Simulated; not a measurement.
BH2Cl2: several calculations on one system

## 1. Relaxation

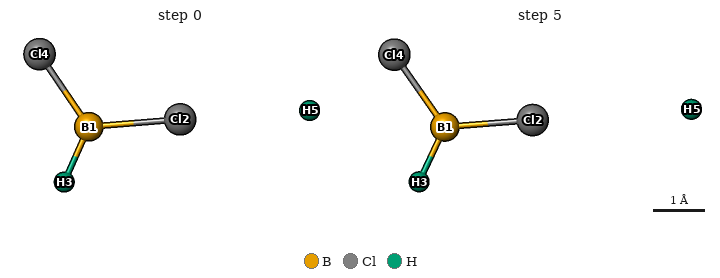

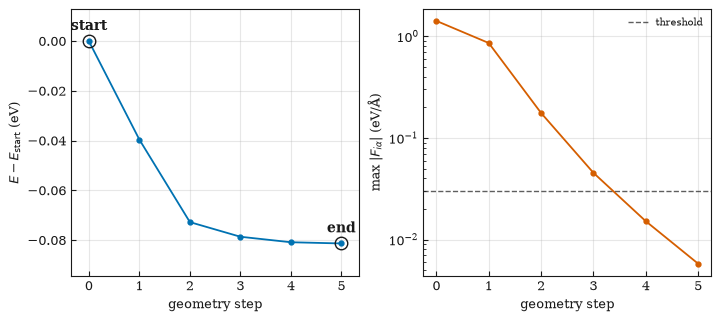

First and last geometry of a relaxation of BH2Cl2 (multiplicity 2), with the history of the run. Style: ball-and-stick. Shown face on.

The run was meant to prepare an end point of a later path (reaction) calculation, from a guessed geometry; whether the relaxed structure still is that end point isn't judged here.

The calculation used UKS B3LYP-D4/def2-SVP. Set-up: collinear spin; force threshold 0.03 eV/Å; at most 50 steps.

Question: What do the curves and the structures tell?

Answer: It converged. The atom that moves furthest after the best rigid fit is H5 (0.43 Å). Largest moves by element: H 0.43 Å, Cl 0.15 Å, B 0.08 Å. Near-neighbour distances that change, for instance: B1–Cl2 1.818 → 1.748 Å, B1–Cl4 1.737 → 1.747 Å. The energy falls by 0.081 eV in 5 geometry steps. The largest force component goes from 1.4 to 0.0058 eV/Å. Cost: 9.5 s on 2 threads of Arm Neoverse V1, on a shared host, peak memory 0.14 GiB.

```
step  E − E(0), eV  largest force component, eV/Å
   0        0.0000                         1.4193
   1       -0.0396                         0.8600
   2       -0.0727                         0.1761
   3       -0.0786                         0.0454
   4       -0.0808                         0.0152
   5       -0.0813                         0.0058
```

Limits of the set-up: the start holds two separate molecules, 2.6 Å apart at their closest, whose relative position is a soft coordinate.

## 2. Relaxation

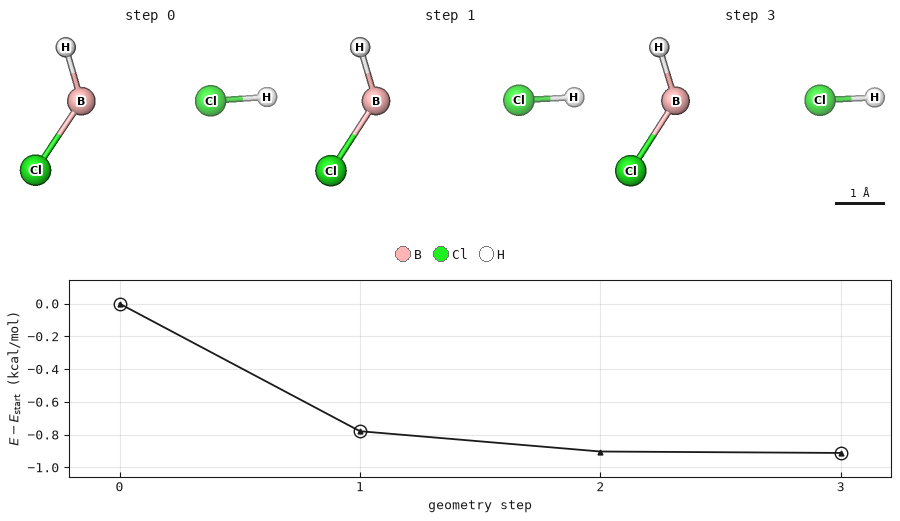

Frames of a relaxation of BH$_{2}$Cl$_{2}$ (multiplicity 2), marked on the history of the run. A ball-and-stick model, seen at a tilt.

The run was meant to prepare an end point of a later path (reaction) calculation, from a guessed geometry; whether the relaxed structure still is that end point isn't judged here.

Theory: UKS B3LYP-D4/def2-SVP. Set-up: collinear spin; force threshold 0.03 eV/Å; at most 50 steps.

> What happens along the run?

Over 3 geometry steps the energy falls by 0.91 kcal/mol. The largest force component goes from 1.1 to 0.011 eV/Å. A Cl atom moves most after the best rigid fit: 0.22 Å. By element the largest moves are Cl 0.22 Å, H 0.18 Å, B 0.14 Å. Among the contacts that change: Cl–H 1.336 → 1.293 Å. From step 0 to 1: a Cl atom moves most (0.19 Å), energy −0.78 kcal/mol. From step 1 to 3: a Cl atom moves most (0.03 Å), energy −0.13 kcal/mol.

Limits of the set-up: the start holds two separate molecules, 3.1 Å apart at their closest, whose relative position is a soft coordinate.

## 3. Path

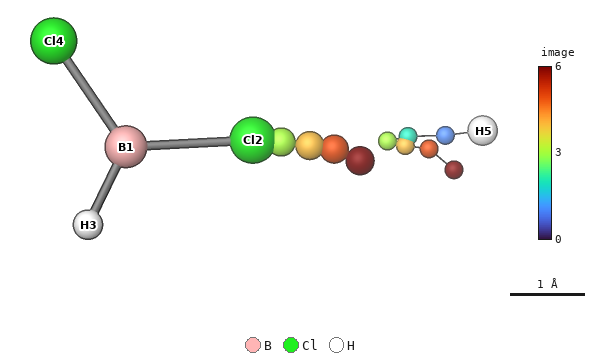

A nudged-elastic-band calculation for BH2Cl2 (multiplicity 2), made up at the start of BHCl$_{2}$ and H. Images are numbered from 0 (start) to 6 (end). The start is drawn whole; smaller spheres mark the moving atoms (Cl, H) in the later images, joined by lines and coloured by the number of the image. Style: ball-and-stick. Shown face on.

Theory: UKS B3LYP-D4/def2-SVP. Set-up: 5 movable images; climbing image; force threshold 0.05 eV/Å; iteration limit 60; starting path through a guess of the saddle point.

Question: Describe the path and its energy.

Answer: Breaking: B1–Cl2 (1.75 → 2.21 at the top → 3.43 Å). Forming: Cl2–H5 (3.16 → 1.46 at the top → 1.29 Å). Forward barrier 28.3 kcal/mol, backward barrier 8.5 kcal/mol, with image 3 at the top; the reaction energy is +19.8 kcal/mol. The band converged in 11 iterations. The largest component of the band force went from 2.8 to 0.045 eV/Å. The climbing image converged on the top of the path. Its vibrational analysis gives 2 imaginary modes over 30i cm⁻¹, so it isn't confirmed as a transition state.

Limits of the set-up: the start holds two separate molecules, 3.2 Å apart at their closest, whose relative position is a soft coordinate.

Cost: 79 s on 2 threads of Arm Neoverse V1 (shared host), peak memory 0.15 GiB.
